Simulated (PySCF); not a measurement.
# NMR shielding calculation of C5H9NOSi

The run: NMR shielding calculation of C5H9NOSi, SMILES Cn1cccc1O[SiH3]. Method and program: GIAO PBE0/pcSseg-1 NMR shielding, non-relativistic, gas phase (PySCF 2.14.0).

The geometry comes from this level: GFN2-xTB. Figures and captions count atoms from 1; the log counts them from 0 in places.

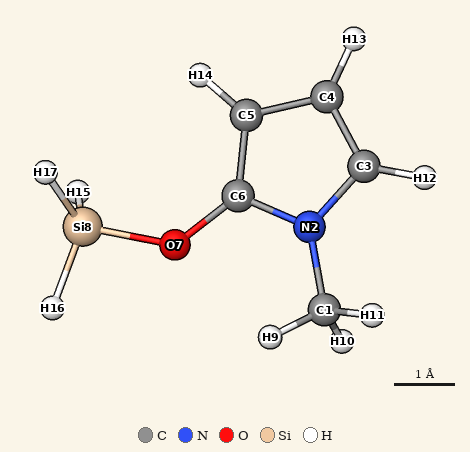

*The input geometry (ball-and-stick view, seen at a tilt; atoms are numbered from 1 in the order of the input).*

Bond lengths as drawn: C–C 1.37 to 1.41 Å, C–H 1.07 to 1.09 Å, C–N 1.36 to 1.44 Å, C–O 1.34 Å, H–Si 1.46 Å and O–Si 1.63 Å.

Input:
```
{"job": {"kind": "nmr", "xc": "PBE0", "basis": "pcSseg-1"}, "charge": 0, "multiplicity": 1}
C     -1.462896    -1.522213    -0.664128
N     -1.070343    -0.185457    -0.317436
C     -1.876352     0.916145    -0.285552
C     -1.137374     1.987413     0.128090
C      0.175151     1.526995     0.365269
C      0.176348     0.187057     0.084628
O      1.147041    -0.741332     0.137303
Si     2.719019    -0.618434     0.534635
H     -0.611103    -2.045127    -1.098799
H     -1.796006    -2.074740     0.219673
H     -2.276222    -1.489613    -1.388227
H     -2.908566     0.847732    -0.565465
H     -1.486666     2.993133     0.250857
H      1.017795     2.098353     0.698776
H      2.877780    -0.133047     1.905966
H      3.084694    -2.016766     0.365500
H      3.420701     0.281932    -0.380999
```

The first line tells a small driver script what to run in PySCF; the rest is the geometry in Å.

Run on 1 CPU thread, shared host.

Launched with:
```bash
OMP_NUM_THREADS=1 python <driver script> task.json out
```

Log:
```
coarse grid: 14784 points
cycle   1  E = -614.7209507522  dE =  1.489e+00  |g| = 6.856e-01  |ddm| = 3.821e+00
cycle   2  E = -614.6316432368  dE =  8.931e-02  |g| = 9.675e-01  |ddm| = 1.298e+00
cycle   3  E = -614.8136699013  dE = -1.820e-01  |g| = 1.145e-01  |ddm| = 7.987e-01
cycle   4  E = -614.8161174043  dE = -2.448e-03  |g| = 4.626e-02  |ddm| = 1.237e-01
cycle   5  E = -614.8165633250  dE = -4.459e-04  |g| = 1.441e-02  |ddm| = 4.598e-02
cycle   6  E = -614.8166063424  dE = -4.302e-05  |g| = 3.533e-03  |ddm| = 1.372e-02
cycle   7  E = -614.8166089195  dE = -2.577e-06  |g| = 1.085e-03  |ddm| = 3.805e-03
final grid: 138520 points
cycle   8  E = -614.8721107174  dE = -2.776e-05  |g| = 1.062e-02  |ddm| = 3.133e-02
cycle   9  E = -614.8720841704  dE =  2.655e-05  |g| = 1.593e-02  |ddm| = 1.923e-02
cycle  10  E = -614.8721333089  dE = -4.914e-05  |g| = 1.625e-03  |ddm| = 1.217e-02
cycle  11  E = -614.8721339076  dE = -5.987e-07  |g| = 2.390e-04  |ddm| = 1.630e-03
cycle  12  E = -614.8721339162  dE = -8.630e-09  |g| = 1.415e-04  |ddm| = 3.007e-04
cycle  13  E = -614.8721339206  dE = -4.385e-09  |g| = 2.678e-05  |ddm| = 1.231e-04
cycle  14  E = -614.8721339208  dE = -1.369e-10  |g| = 1.274e-05  |ddm| = 3.307e-05
```

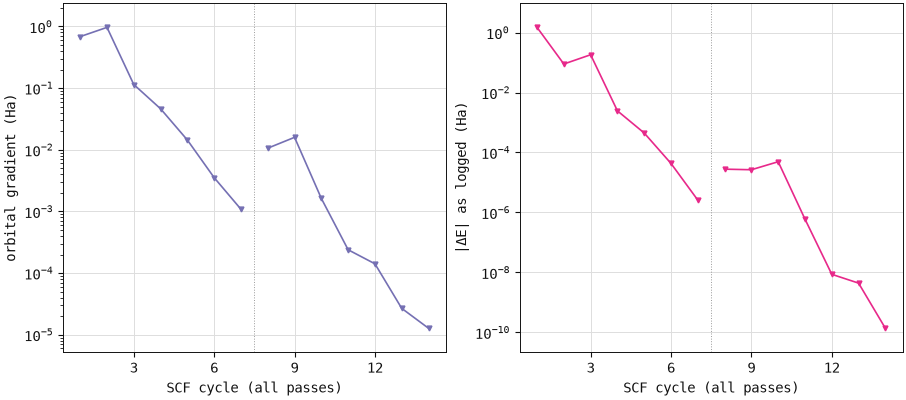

*Convergence of the self-consistent field: orbital gradient and size of the energy change against the SCF cycle. The dotted line marks the change from a coarse to the final integration grid.*

The first 7 cycles use a coarse grid, the final grid takes over at cycle 8, and the field converges after 14 cycles in all.

```
converged SCF energy = -614.8721339208

GIAO shielding tensors (ppm)
atom      isotropic    diamagn.    paramagn.     s11        s22        s33       span
  0 C      154.967     243.834     -88.866    134.317    143.710    186.875     52.557
  1 N      105.821     333.607    -227.786     24.837    120.557    172.070    147.233
  2 C       71.232     250.579    -179.347     -1.307     85.038    129.965    131.272
  3 C       76.441     255.907    -179.466     -5.854     66.337    168.839    174.693
  4 C       97.502     257.821    -160.319     43.781     84.520    164.205    120.423
  5 C       39.493     250.391    -210.898    -24.120     53.684     88.914    113.033
  6 O      266.911     400.968    -134.056    182.566    276.758    341.409    158.843
  7 Si     388.579     880.533    -491.953    349.057    350.015    466.666    117.608
  8 H       27.796      29.926      -2.130     22.205     28.389     32.794     10.590
  9 H       28.322      28.686      -0.364     24.320     25.023     35.623     11.303
 10 H       28.336      28.524      -0.188     23.096     27.232     34.681     11.585
 11 H       25.540      30.882      -5.342     21.854     26.752     28.014      6.161
 12 H       25.555      31.415      -5.859     23.066     25.715     27.885      4.818
 13 H       26.317      33.708      -7.391     22.732     27.268     28.950      6.218
 14 H       26.539      29.564      -3.025     23.537     24.596     31.483      7.946
 15 H       26.687      29.426      -2.739     22.450     25.677     31.934      9.484
 16 H       26.577      29.541      -2.964     23.612     24.575     31.543      7.931
```

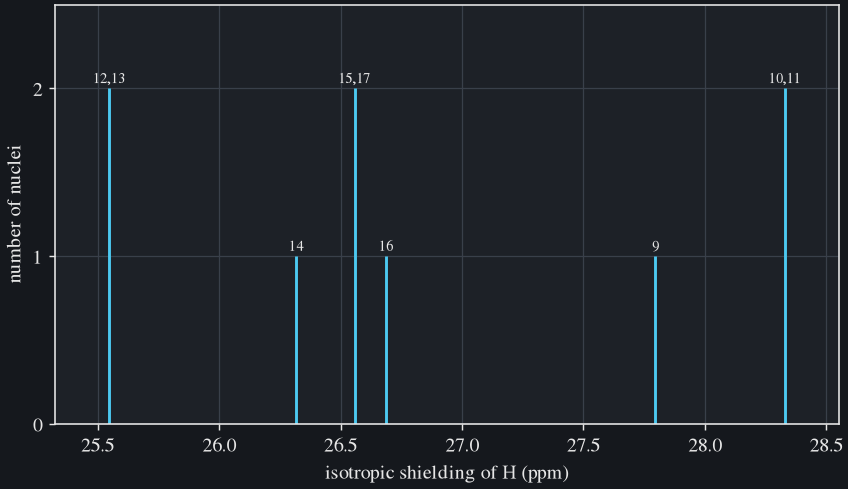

*Isotropic shieldings of the hydrogen nuclei in this fixed geometry, labelled by atom number; shielding grows to the right, so chemical shift grows to the left.*

The least shielded is H12 (25.5 ppm), the most shielded H11 (28.3 ppm).

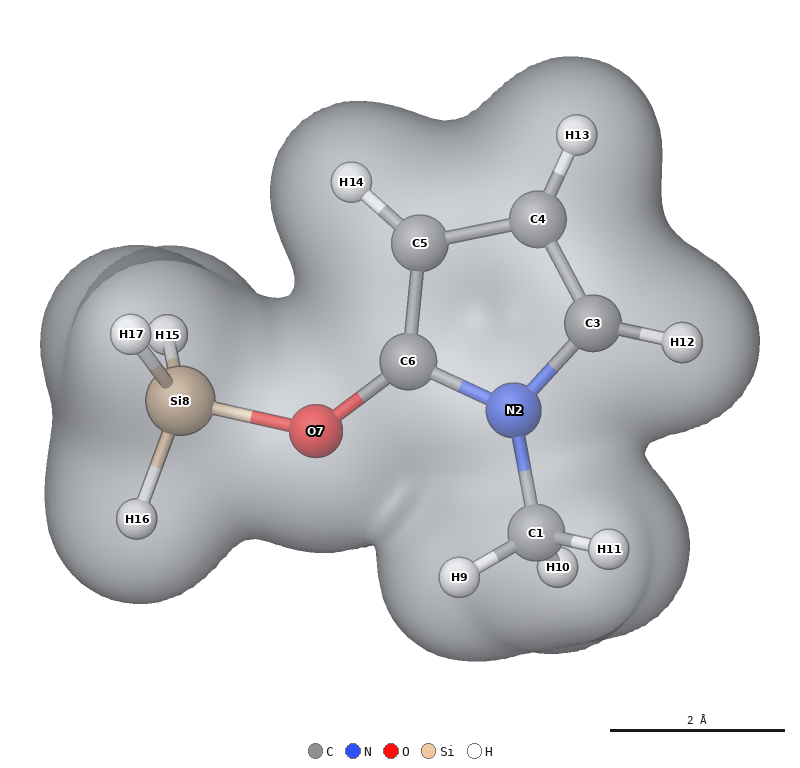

*Isosurface of the total electron density at 0.05 e/Å³ (grey), seen at a tilt.*

At this value the surface is in one piece. On the grid the lowest density along these lines, outside the cores, is 2 e/Å³ (C–O, 1.34 Å), 2.2 e/Å³ (C–N, 1.36 Å), 2.2 e/Å³ (C–C, 1.37 Å) and 0.95 e/Å³ (Si–O, 1.63 Å).

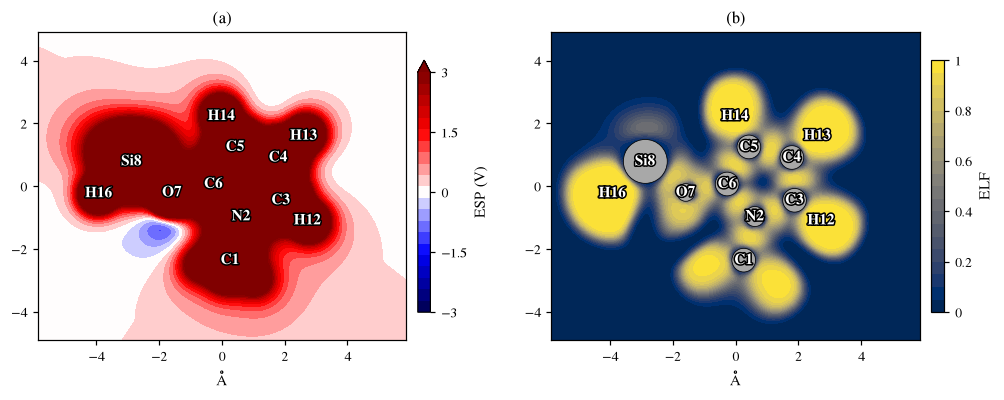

*(a) electrostatic potential; (b) ELF on the plane of atoms C3, C4 and H13. Grey discs, where drawn, cover atomic cores.*

C–N (1.36 Å): the ELF peaks at about 0.90 between the atoms, which marks a shared electron pair. C–C (1.37 Å): the ELF peaks at about 0.95 between the atoms, which marks a shared electron pair.

Results in brief:

| quantity | value |
| --- | --- |
| outcome | converged |
| total energy | −614.872134 hartree |
| HOMO | −5.56 eV |
| LUMO | 0.22 eV |
| dipole moment | 1.54 D |
| isotropic shielding, C | 39.5 to 155.0 ppm |
| isotropic shielding, N | 105.8 ppm |
| isotropic shielding, O | 266.9 ppm |
| isotropic shielding, Si | 388.6 ppm |
| isotropic shielding, H | 25.5 to 28.3 ppm |
| wall time | 57 s |
| peak memory | 0.84 GiB |

Hardware used: one thread of Arm Neoverse N1. The machine was shared with other jobs.
